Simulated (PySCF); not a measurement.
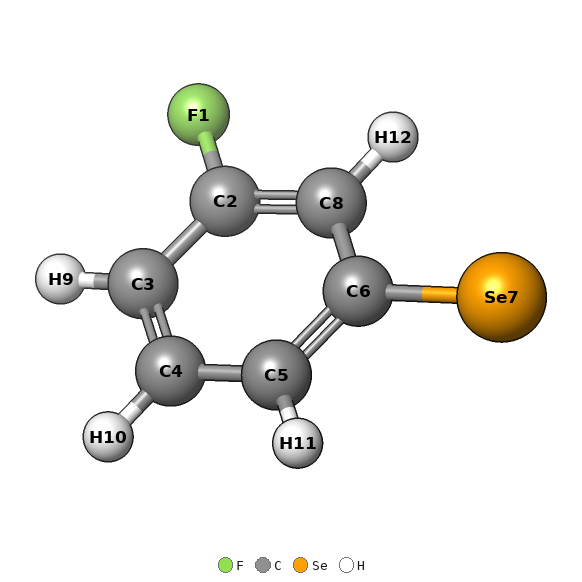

The species has charge −1 and is a spin singlet. Computed geometry: GFN2-xTB optimisation. No frequency run is at hand to confirm it as a minimum. Level of theory: B3LYP/pcJ-1 (pcSseg-1 on Se) indirect spin-spin coupling, non-relativistic, gas phase (PySCF 2.14.0). Isotopes: 13C, 19F, 1H.

Give the spin–spin coupling constants of these pairs, with the number of bonds between them: F1/C2, F1/C3, F1/C8, F1/C6, F1/H9, F1/C4, F1/H12.

| pair | bonds apart | J (Hz) |
| --- | --- | --- |
| F1, C2 | 1 | −292.0 |
| F1, C3 | 2 | 19.3 |
| F1, C8 | 2 | 11.4 |
| F1, C6 | 3 | 5.5 |
| F1, H9 | 3 | 11.2 |
| F1, C4 | 3 | 7.2 |
| F1, H12 | 3 | 11.9 |

Density functionals are unreliable for couplings to fluorine, so those rows may be far off.

The geometry is semi-empirical. Around Se such bond lengths and angles can be off by a tenth of an ångström or more and by several degrees, and values that hang on the shape move with them.

The PySCF run behind this (12 atoms in its input) took 86 s of wall time on one thread of Arm Neoverse V1, with a peak memory of 1.2 GiB. The host was shared with other jobs.
